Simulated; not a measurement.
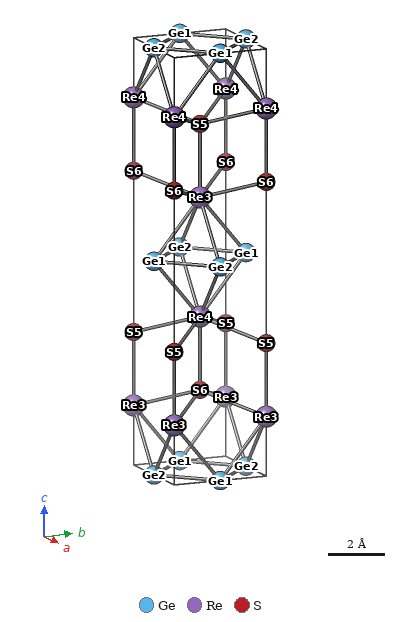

The structure (ball-and-stick view of the cell 2 times as large as that of the calculation, set on its symmetry axes, seen slightly off an axis; atoms are numbered from 1 in the order of the input). Near neighbours in the crystal (not all of them lie inside the picture): Ge has 4 Ge at 2.58 Å and 4 Re at 2.86 Å; Re has 4 Ge at 2.86 Å and 5 S at 2.69 to 2.72 Å; S has 5 Re at 2.69 to 2.72 Å.

Single-point calculation of ReGeS (part 1 of 2)

- system: ReGeS (6 atoms in the cell)
- method: DFT with PBE, PAW plane waves, spin–orbit coupling

The structure is a generated one, with these elements put on the sites of a known structure type; it need not be a known phase. Figures and captions count atoms from 1; the log counts them from 0 in places.

### What the program printed
```
Warning: output.stress: scf.convergence.dr2_threshold = 1e-7 eV (the SCF's general default) is looser than the 6e-10 eV advised for a printed stress (1e-10 eV for each atom of the cell: 6). What an SCF threshold leaves in a stress goes as its square root, and in the free energy as the threshold itself, and one threshold admits the most on a small cell: of the crystals measured, under no hybrid functional and no lock of the moments, on runs that ended without the residual-converged pass, on stresses that held no estimate of that error, the worst erred by over 100 MPa in a component at 1e-7 eV an atom and by under 5 at 1e-10. Set scf.convergence.dr2_threshold to 6e-10 eV or tighter. The threshold is an SCF's pass mark: one that does not reach it within its budget of iterations ends unconverged, or closes short of it on a stop that the run arms, and scf.convergence.dr2_threshold's page says what that costs each kind of run
Warning: checkpoint.read: basis.xc_grid differs: saved 1, current 2 (points along each axis for each point of the dense box; where the key is left out runs that use forces, runs that use the stress, dielectric runs by a finite field, finite-displacement phonons, runs of phonons.displacement_patterns under a GGA or a meta-GGA, phonons by method: dfpt, dielectric runs by the response, runs on support functions, runs on PAW files under a meta-GGA or a hybrid on one, runs at kind: all_electron or under a hybrid on a GGA, runs under a text's formulas of a gradient, and runs on PAW files that evaluate rPW86 or Becke's exchange or LYP's correlation can take a finer level, which can go by the root key accuracy; a number is taken as typed: the saved number, typed, holds this deck to the state's level, where the deck is accepted there); the SCF iterates at this deck's level from the saved density; a trajectory continued from that state goes on on another energy surface; basis.xc_grid: 1, typed and accepted, keeps it on the saved one
Engine: dft, x86_64-unknown-linux-gnu
Pseudopotentials: kind: paw_fr
Pseudopotential: Ge, paw_fr, valence charge 14, recommended cutoff 420 eV (normal), Ge.paw#standard-fr
Pseudopotential: Re, paw_fr, valence charge 15, recommended cutoff 420 eV (normal), Re.paw#standard-fr
Pseudopotential: S, paw_fr, valence charge 6, recommended cutoff 420 eV (normal), S.paw#standard-fr
Functional definition: PBE
  parameter kappa = 0.804
  parameter beta = 0.06672455060314922
  exchange = pbe_x(kappa = kappa, mu = beta*pi^2/3)
  correlation = pbe_c(beta = beta)
Crystal: 6 atoms, lattice volume = 105.148 Å³
Basis set: ecut = 420 eV, 2055 PW (Γ), exchange–correlation on 50×50×120 points (8 copies of the dense FFT grid, shifted against one another)
Bands: 84, of which v1, the nominal top of the filled ones, is band 70 counted from 1 (69 counted from 0)
Symmetry: 2 space group operations + 2 with time reversal
Magnetic group: BNS 12.62 (UNI 69), of the structure as read, at distance tolerance 4.7e-5 Å
k-points: 39 of 125 (time reversal used)
Projection manifold: j_resolved (fully-relativistic pseudo-atomic orbitals)
Non-local potential: Ge, projectors of the file, l = 0: 2, l = 1: 4, l = 2: 6, l = 3: 2
Non-local potential: Re, projectors of the file, l = 0: 3, l = 1: 4, l = 2: 4, l = 3: 2
Non-local potential: S, projectors of the file, l = 0: 2, l = 1: 4, l = 2: 4
PAW form: soft (Blöchl's): semilocal exchange-correlation on the pseudo side does not see the compensation charge
PAW one-centre angular grid: Ge, 590 points (default); XC on 64 Gauss nodes
PAW one-centre angular grid: Re, 590 points (default); XC on 64 Gauss nodes
PAW one-centre angular grid: S, 110 points (default); XC on 64 Gauss nodes
Initial density: read from a saved state, or passed on in memory by an earlier SCF of this step, an earlier step, the calling program or the single point that the run made first
Starting moments: Σ|m| = 4 μB on 2 of 6 sites; this step starts from the density that it was given
Initial wavefunctions: pseudopotential atomic-orbital guess
Functional: x = pbe(κ = 0.804, μ = 0.2195149727645171), c = pbe(β = 0.06672455060314922)
iter 1 solved again at ethr=5.99e-6 eV; its pass at ethr=3.10e-3 eV (dr2=4.19e-3 eV) is discarded
SCF iter   1: F=—  HF=-32180.231870 eV  |F-HF|=—  |Δ(HF+E_count)|=         —  Δρ=3.14e-3  dr2=2.88e-3  dr2_m=3.39e-4  ethr=5.99e-6  |M|=4.94e-2 ∫|m|=5.19e-2 μB  |m|>n=0.0e0 m-floor=0.0e0 τ_xc=9.7e-4 mc-row=0.0e0  β_m=1.00  ⟨swp⟩=2.1  Hψ=18630  notcnv=0
preconditioner: auto → Kerker (q_TF=auto, 2.549 Å⁻¹)  [metal: Δε(μ)=0.009 eV  Ē_g=13.927 eV  σ=0.100 eV  W_gap=0.02  n_scr=26 (ndim 8)  ℏωp=26.6 eV  f_vac=0.000  D(μ)=7.13/eV (n_scr^D=72)]
spin=Noncollinear: Kerker preconditioning applied to the charge; magnetization (m_x, m_y, m_z) channels mix plain (no charge-response kernel on spin).
SCF iter   2: F=—  HF=-32180.238470 eV  |F-HF|=—  |Δ(HF+E_count)|=   6.60e-3  Δρ=2.20e-3  dr2=1.01e-3  dr2_m=1.22e-4  ethr=4.12e-6  |M|=5.46e-2 ∫|m|=5.70e-2 μB  |m|>n=0.0e0 m-floor=0.0e0 τ_xc=8.0e-4 mc-row=0.0e0  β_m=1.00  ⟨swp⟩=2.1  Hψ=3617  notcnv=0
SCF iter   3: F=—  HF=-32180.242924 eV  |F-HF|=—  |Δ(HF+E_count)|=   4.45e-3  Δρ=8.43e-4  dr2=2.23e-4  dr2_m=6.32e-5  ethr=1.45e-6  |M|=6.06e-2 ∫|m|=6.29e-2 μB  |m|>n=0.0e0 m-floor=0.0e0 τ_xc=6.1e-4 mc-row=0.0e0  β_m=1.00  ⟨swp⟩=2.0  Hψ=4243  notcnv=0
SCF iter   4: F=—  HF=-32180.243901 eV  |F-HF|=—  |Δ(HF+E_count)|=   9.77e-4  Δρ=2.50e-4  dr2=3.45e-5  dr2_m=3.52e-5  ethr=3.19e-7  |M|=6.71e-2 ∫|m|=6.96e-2 μB  |m|>n=0.0e0 m-floor=0.0e0 τ_xc=4.8e-4 mc-row=0.0e0  β_m=1.00  ⟨swp⟩=2.0  Hψ=4483  notcnv=0
SCF iter   5: F=—  HF=-32180.244201 eV  |F-HF|=—  |Δ(HF+E_count)|=   3.00e-4  Δρ=2.01e-4  dr2=1.94e-5  dr2_m=2.21e-5  ethr=4.93e-8  |M|=7.43e-2 ∫|m|=7.69e-2 μB  |m|>n=0.0e0 m-floor=0.0e0 τ_xc=3.7e-4 mc-row=0.0e0  β_m=1.00  ⟨swp⟩=2.0  Hψ=4279  notcnv=0
SCF iter   6: F=—  HF=-32180.244329 eV  |F-HF|=—  |Δ(HF+E_count)|=   1.28e-4  Δρ=1.78e-4  dr2=7.08e-7  dr2_m=1.66e-5  ethr=2.77e-8  |M|=8.22e-2 ∫|m|=8.51e-2 μB  |m|>n=0.0e0 m-floor=0.0e0 τ_xc=2.9e-4 mc-row=0.0e0  β_m=1.00  ⟨swp⟩=2.0  Hψ=4552  notcnv=0
SCF iter   7: F=—  HF=-32180.244390 eV  |F-HF|=—  |Δ(HF+E_count)|=   6.12e-5  Δρ=1.71e-4  dr2=1.96e-7  dr2_m=1.50e-5  ethr=1.01e-9  |M|=9.08e-2 ∫|m|=9.40e-2 μB  |m|>n=0.0e0 m-floor=0.0e0 τ_xc=2.3e-4 mc-row=0.0e0  β_m=1.00  ⟨swp⟩=2.2  Hψ=6259  notcnv=0
SCF iter   8: F=—  HF=-32180.244432 eV  |F-HF|=—  |Δ(HF+E_count)|=   4.16e-5  Δρ=1.76e-4  dr2=2.79e-8  dr2_m=1.58e-5  ethr=2.79e-10  |M|=1.00e-1 ∫|m|=1.04e-1 μB  |m|>n=0.0e0 m-floor=0.0e0 τ_xc=1.9e-4 mc-row=0.0e0  β_m=1.00  ⟨swp⟩=3.0  Hψ=7250  notcnv=0
SCF iter   9: F=—  HF=-32180.244466 eV  |F-HF|=—  |Δ(HF+E_count)|=   3.38e-5  Δρ=1.88e-4  dr2=6.19e-9  dr2_m=1.80e-5  ethr=3.99e-11  |M|=1.11e-1 ∫|m|=1.15e-1 μB  |m|>n=0.0e0 m-floor=0.0e0 τ_xc=1.5e-4 mc-row=0.0e0  β_m=1.00  ⟨swp⟩=4.2  Hψ=9905  notcnv=0
SCF iter  10: F=—  HF=-32180.244498 eV  |F-HF|=—  |Δ(HF+E_count)|=   3.29e-5  Δρ=2.04e-4  dr2=4.69e-9  dr2_m=2.13e-5  ethr=8.85e-12  |M|=1.23e-1 ∫|m|=1.27e-1 μB  |m|>n=0.0e0 m-floor=0.0e0 τ_xc=1.3e-4 mc-row=0.0e0  β_m=1.00  ⟨swp⟩=4.1  Hψ=10230  notcnv=0
SCF iter  11: F=—  HF=-32180.244534 eV  |F-HF|=—  |Δ(HF+E_count)|=   3.58e-5  Δρ=2.23e-4  dr2=7.31e-9  dr2_m=2.57e-5  ethr=6.70e-12  |M|=1.36e-1 ∫|m|=1.40e-1 μB  |m|>n=0.0e0 m-floor=0.0e0 τ_xc=1.1e-4 mc-row=0.0e0  β_m=1.00  ⟨swp⟩=4.1  Hψ=10293  notcnv=0
SCF iter  12: F=—  HF=-32180.244576 eV  |F-HF|=—  |Δ(HF+E_count)|=   4.16e-5  Δρ=2.45e-4  dr2=2.86e-8  dr2_m=3.11e-5  ethr=6.70e-12  |M|=1.50e-1 ∫|m|=1.55e-1 μB  |m|>n=0.0e0 m-floor=0.0e0 τ_xc=1.1e-4 mc-row=0.0e0  β_m=1.00  ⟨swp⟩=4.0  Hψ=10313  notcnv=0
SCF iter  13: F=—  HF=-32180.244625 eV  |F-HF|=—  |Δ(HF+E_count)|=   4.96e-5  Δρ=2.69e-4  dr2=2.94e-8  dr2_m=3.79e-5  ethr=6.70e-12  |M|=1.65e-1 ∫|m|=1.71e-1 μB  |m|>n=0.0e0 m-floor=0.0e0 τ_xc=1.1e-4 mc-row=0.0e0  β_m=1.00  ⟨swp⟩=4.0  Hψ=10336  notcnv=0
SCF iter  14: F=—  HF=-32180.244685 eV  |F-HF|=—  |Δ(HF+E_count)|=   5.99e-5  Δρ=2.96e-4  dr2=5.26e-8  dr2_m=4.61e-5  ethr=6.70e-12  |M|=1.83e-1 ∫|m|=1.89e-1 μB  |m|>n=0.0e0 m-floor=0.0e0 τ_xc=1.1e-4 mc-row=0.0e0  β_m=1.00  ⟨swp⟩=4.0  Hψ=10349  notcnv=0
SCF iter  15: F=—  HF=-32180.244758 eV  |F-HF|=—  |Δ(HF+E_count)|=   7.26e-5  Δρ=3.25e-4  dr2=1.39e-7  dr2_m=5.60e-5  ethr=6.70e-12  |M|=2.02e-1 ∫|m|=2.09e-1 μB  |m|>n=0.0e0 m-floor=0.0e0 τ_xc=1.2e-4 mc-row=0.0e0  β_m=1.00  ⟨swp⟩=4.0  Hψ=10369  notcnv=0
SCF iter  16: F=—  HF=-32180.244846 eV  |F-HF|=—  |Δ(HF+E_count)|=   8.82e-5  Δρ=3.57e-4  dr2=2.64e-7  dr2_m=6.81e-5  ethr=6.70e-12  |M|=2.23e-1 ∫|m|=2.31e-1 μB  |m|>n=0.0e0 m-floor=0.0e0 τ_xc=1.4e-4 mc-row=0.0e0  β_m=1.00  ⟨swp⟩=4.0  Hψ=10432  notcnv=0
SCF iter  17: F=—  HF=-32180.244953 eV  |F-HF|=—  |Δ(HF+E_count)|=   1.07e-4  Δρ=3.92e-4  dr2=4.96e-7  dr2_m=8.26e-5  ethr=6.70e-12  |M|=2.46e-1 ∫|m|=2.55e-1 μB  |m|>n=0.0e0 m-floor=0.0e0 τ_xc=1.7e-4 mc-row=0.0e0  β_m=1.00  ⟨swp⟩=4.0  Hψ=10501  notcnv=0
SCF iter  18: F=—  HF=-32180.245083 eV  |F-HF|=—  |Δ(HF+E_count)|=   1.30e-4  Δρ=4.30e-4  dr2=8.31e-7  dr2_m=1.00e-4  ethr=6.70e-12  |M|=2.72e-1 ∫|m|=2.81e-1 μB  |m|>n=0.0e0 m-floor=0.0e0 τ_xc=2.1e-4 mc-row=0.0e0  β_m=1.00  ⟨swp⟩=4.1  Hψ=10575  notcnv=0
SCF iter  19: F=—  HF=-32180.245240 eV  |F-HF|=—  |Δ(HF+E_count)|=   1.57e-4  Δρ=4.72e-4  dr2=1.42e-6  dr2_m=1.21e-4  ethr=6.70e-12  |M|=3.00e-1 ∫|m|=3.10e-1 μB  |m|>n=0.0e0 m-floor=0.0e0 τ_xc=2.5e-4 mc-row=0.0e0  β_m=1.00  ⟨swp⟩=4.2  Hψ=10635  notcnv=0
SCF iter  20: F=—  HF=-32180.245430 eV  |F-HF|=—  |Δ(HF+E_count)|=   1.90e-4  Δρ=5.16e-4  dr2=2.26e-6  dr2_m=1.46e-4  ethr=6.70e-12  |M|=3.31e-1 ∫|m|=3.42e-1 μB  |m|>n=0.0e0 m-floor=0.0e0 τ_xc=3.0e-4 mc-row=0.0e0  β_m=1.00  ⟨swp⟩=4.5  Hψ=10752  notcnv=0
SCF iter  21: F=—  HF=-32180.245659 eV  |F-HF|=—  |Δ(HF+E_count)|=   2.29e-4  Δρ=5.64e-4  dr2=3.63e-6  dr2_m=1.75e-4  ethr=6.70e-12  |M|=3.64e-1 ∫|m|=3.77e-1 μB  |m|>n=0.0e0 m-floor=0.0e0 τ_xc=3.7e-4 mc-row=0.0e0  β_m=1.00  ⟨swp⟩=4.8  Hψ=10922  notcnv=0
SCF iter  22: F=—  HF=-32180.245934 eV  |F-HF|=—  |Δ(HF+E_count)|=   2.75e-4  Δρ=6.15e-4  dr2=5.62e-6  dr2_m=2.09e-4  ethr=6.70e-12  |M|=4.01e-1 ∫|m|=4.15e-1 μB  |m|>n=0.0e0 m-floor=0.0e0 τ_xc=4.5e-4 mc-row=0.0e0  β_m=1.00  ⟨swp⟩=5.0  Hψ=11204  notcnv=0
SCF iter  23: F=—  HF=-32180.246264 eV  |F-HF|=—  |Δ(HF+E_count)|=   3.29e-4  Δρ=6.69e-4  dr2=8.72e-6  dr2_m=2.49e-4  ethr=6.70e-12  |M|=4.42e-1 ∫|m|=4.57e-1 μB  |m|>n=0.0e0 m-floor=0.0e0 τ_xc=5.5e-4 mc-row=0.0e0  β_m=1.00  ⟨swp⟩=5.1  Hψ=11672  notcnv=0
SCF iter  24: F=—  HF=-32180.246655 eV  |F-HF|=—  |Δ(HF+E_count)|=   3.92e-4  Δρ=7.25e-4  dr2=1.30e-5  dr2_m=2.95e-4  ethr=6.70e-12  |M|=4.86e-1 ∫|m|=5.03e-1 μB  |m|>n=0.0e0 m-floor=0.0e0 τ_xc=6.6e-4 mc-row=0.0e0  β_m=1.00  ⟨swp⟩=5.2  Hψ=11869  notcnv=0
SCF iter  25: F=—  HF=-32180.247119 eV  |F-HF|=—  |Δ(HF+E_count)|=   4.63e-4  Δρ=7.83e-4  dr2=1.97e-5  dr2_m=3.46e-4  ethr=6.70e-12  |M|=5.33e-1 ∫|m|=5.52e-1 μB  |m|>n=0.0e0 m-floor=0.0e0 τ_xc=8.0e-4 mc-row=0.0e0  β_m=1.00  ⟨swp⟩=5.1  Hψ=12665  notcnv=0
SCF iter  26: F=—  HF=-32180.247663 eV  |F-HF|=—  |Δ(HF+E_count)|=   5.44e-4  Δρ=8.42e-4  dr2=2.90e-5  dr2_m=4.03e-4  ethr=6.70e-12  |M|=5.85e-1 ∫|m|=6.05e-1 μB  |m|>n=0.0e0 m-floor=0.0e0 τ_xc=9.7e-4 mc-row=0.0e0  β_m=1.00  ⟨swp⟩=5.1  Hψ=12749  notcnv=0
SCF iter  27: F=—  HF=-32180.248297 eV  |F-HF|=—  |Δ(HF+E_count)|=   6.34e-4  Δρ=9.01e-4  dr2=4.21e-5  dr2_m=4.64e-4  ethr=6.70e-12  |M|=6.40e-1 ∫|m|=6.62e-1 μB  |m|>n=0.0e0 m-floor=0.0e0 τ_xc=1.2e-3 mc-row=0.0e0  β_m=1.00  ⟨swp⟩=5.2  Hψ=13108  notcnv=0
SCF iter  28: F=—  HF=-32180.249027 eV  |F-HF|=—  |Δ(HF+E_count)|=   7.31e-4  Δρ=9.58e-4  dr2=6.25e-5  dr2_m=5.28e-4  ethr=6.70e-12  |M|=6.99e-1 ∫|m|=7.23e-1 μB  |m|>n=0.0e0 m-floor=0.0e0 τ_xc=1.4e-3 mc-row=0.0e0  β_m=1.00  ⟨swp⟩=5.3  Hψ=13285  notcnv=0
SCF iter  29: F=—  HF=-32180.249858 eV  |F-HF|=—  |Δ(HF+E_count)|=   8.31e-4  Δρ=1.01e-3  dr2=8.79e-5  dr2_m=5.92e-4  ethr=6.70e-12  |M|=7.61e-1 ∫|m|=7.88e-1 μB  |m|>n=0.0e0 m-floor=0.0e0 τ_xc=1.7e-3 mc-row=0.0e0  β_m=0.30  ⟨swp⟩=5.2  Hψ=13322  notcnv=0
Mixer restart at iter 29: flushing history
spin-set hold was let go at iteration 29 (at or past its limit, not by a criterion on the site moments or on the charge that they waited for): the magnetisation degrees of freedom join the quasi-Newton model from the next iteration; the mixer history was flushed
SCF iter  30: F=—  HF=-32180.250285 eV  |F-HF|=—  |Δ(HF+E_count)|=   4.27e-4  Δρ=1.08e-3  dr2=4.90e-5  dr2_m=6.73e-4  ethr=6.70e-12  |M|=7.84e-1 ∫|m|=8.12e-1 μB  |m|>n=0.0e0 m-floor=0.0e0 τ_xc=1.9e-3 mc-row=0.0e0  β_m=0.47  ⟨swp⟩=4.1  Hψ=10539  notcnv=0
SCF iter  31: F=—  HF=-32180.251620 eV  |F-HF|=—  |Δ(HF+E_count)|=   1.33e-3  Δρ=1.22e-3  dr2=1.74e-5  dr2_m=8.64e-4  ethr=6.70e-12  |M|=8.66e-1 ∫|m|=8.97e-1 μB  |m|>n=0.0e0 m-floor=0.0e0 τ_xc=2.6e-3 mc-row=0.0e0  β_m=0.82  ⟨swp⟩=5.6  Hψ=14137  notcnv=0
SCF iter  32: F=—  HF=-32180.251641 eV  |F-HF|=—  |Δ(HF+E_count)|=   2.18e-5  Δρ=1.24e-3  dr2=1.76e-5  dr2_m=8.94e-4  ethr=6.70e-12  |M|=8.67e-1 ∫|m|=8.98e-1 μB  |m|>n=0.0e0 m-floor=0.0e0 τ_xc=2.6e-3 mc-row=0.0e0  β_m=0.91  ⟨swp⟩=4.0  Hψ=9844  notcnv=0
SCF iter  33: F=—  HF=-32180.250991 eV  |F-HF|=—  |Δ(HF+E_count)|=   6.51e-4  Δρ=1.22e-3  dr2=9.08e-6  dr2_m=8.50e-4  ethr=6.70e-12  |M|=8.25e-1 ∫|m|=8.54e-1 μB  |m|>n=0.0e0 m-floor=0.0e0 τ_xc=2.4e-3 mc-row=0.0e0  β_m=0.03  ⟨swp⟩=5.3  Hψ=12110  notcnv=0
SCF iter  34: F=—  HF=-32180.250447 eV  |F-HF|=—  |Δ(HF+E_count)|=   5.43e-4  Δρ=1.20e-3  dr2=4.22e-5  dr2_m=7.98e-4  ethr=6.70e-12  |M|=7.88e-1 ∫|m|=8.16e-1 μB  |m|>n=0.0e0 m-floor=0.0e0 τ_xc=2.5e-3 mc-row=0.0e0  β_m=0.14  ⟨swp⟩=5.0  Hψ=12569  notcnv=0
SCF iter  35: F=—  HF=-32180.249735 eV  |F-HF|=—  |Δ(HF+E_count)|=   7.12e-4  Δρ=1.19e-3  dr2=1.62e-5  dr2_m=7.91e-4  ethr=6.70e-12  |M|=7.38e-1 ∫|m|=7.65e-1 μB  |m|>n=0.0e0 m-floor=0.0e0 τ_xc=1.8e-3 mc-row=0.0e0  β_m=0.09  ⟨swp⟩=5.2  Hψ=13039  notcnv=0
SCF iter  36: F=—  HF=-32180.248685 eV  |F-HF|=—  |Δ(HF+E_count)|=   1.05e-3  Δρ=1.11e-3  dr2=4.58e-5  dr2_m=6.29e-4  ethr=6.70e-12  |M|=6.60e-1 ∫|m|=6.83e-1 μB  |m|>n=0.0e0 m-floor=0.0e0 τ_xc=1.8e-3 mc-row=0.0e0  β_m=0.40  ⟨swp⟩=5.9  Hψ=13838  notcnv=0
SCF iter  37: F=—  HF=-32180.245293 eV  |F-HF|=—  |Δ(HF+E_count)|=   3.39e-3  Δρ=6.74e-4  dr2=9.51e-6  dr2_m=1.55e-4  ethr=6.70e-12  |M|=3.10e-1 ∫|m|=3.20e-1 μB  |m|>n=0.0e0 m-floor=0.0e0 τ_xc=5.1e-4 mc-row=0.0e0  β_m=0.76  ⟨swp⟩=6.6  Hψ=16498  notcnv=0
SCF iter  38: F=—  HF=-32180.244665 eV  |F-HF|=—  |Δ(HF+E_count)|=   6.27e-4  Δρ=4.71e-4  dr2=7.41e-6  dr2_m=6.08e-5  ethr=6.70e-12  |M|=1.84e-1 ∫|m|=1.91e-1 μB  |m|>n=0.0e0 m-floor=0.0e0 τ_xc=2.1e-4 mc-row=0.0e0  β_m=0.88  ⟨swp⟩=6.4  Hψ=14897  notcnv=0
SCF iter  39: F=—  HF=-32180.245078 eV  |F-HF|=—  |Δ(HF+E_count)|=   4.13e-4  Δρ=6.83e-4  dr2=2.67e-5  dr2_m=1.13e-4  ethr=6.70e-12  |M|=2.75e-1 ∫|m|=2.84e-1 μB  |m|>n=0.0e0 m-floor=0.0e0 τ_xc=1.0e-4 mc-row=0.0e0  β_m=0.94  ⟨swp⟩=5.8  Hψ=13895  notcnv=0
SCF iter  40: F=—  HF=-32180.245593 eV  |F-HF|=—  |Δ(HF+E_count)|=   5.15e-4  Δρ=8.64e-4  dr2=8.07e-5  dr2_m=1.91e-4  ethr=6.70e-12  |M|=3.60e-1 ∫|m|=3.73e-1 μB  |m|>n=0.0e0 m-floor=0.0e0 τ_xc=2.3e-4 mc-row=0.0e0  β_m=0.97  ⟨swp⟩=5.8  Hψ=14103  notcnv=0
SCF iter  41: F=—  HF=-32180.245284 eV  |F-HF|=—  |Δ(HF+E_count)|=   3.10e-4  Δρ=7.67e-4  dr2=2.89e-5  dr2_m=1.44e-4  ethr=6.70e-12  |M|=3.12e-1 ∫|m|=3.23e-1 μB  |m|>n=0.0e0 m-floor=0.0e0 τ_xc=1.4e-4 mc-row=0.0e0  β_m=0.99  ⟨swp⟩=5.3  Hψ=13303  notcnv=0
SCF iter  42: F=—  HF=-32180.245042 eV  |F-HF|=—  |Δ(HF+E_count)|=   2.42e-4  Δρ=6.60e-4  dr2=9.79e-6  dr2_m=1.06e-4  ethr=6.70e-12  |M|=2.68e-1 ∫|m|=2.77e-1 μB  |m|>n=0.0e0 m-floor=0.0e0 τ_xc=8.6e-5 mc-row=0.0e0  β_m=0.99  ⟨swp⟩=5.2  Hψ=13295  notcnv=0
```

Run time: the run behind this (6 atoms in its input) took 6.4 min on 2 threads (processor not recorded). The program was a development build.
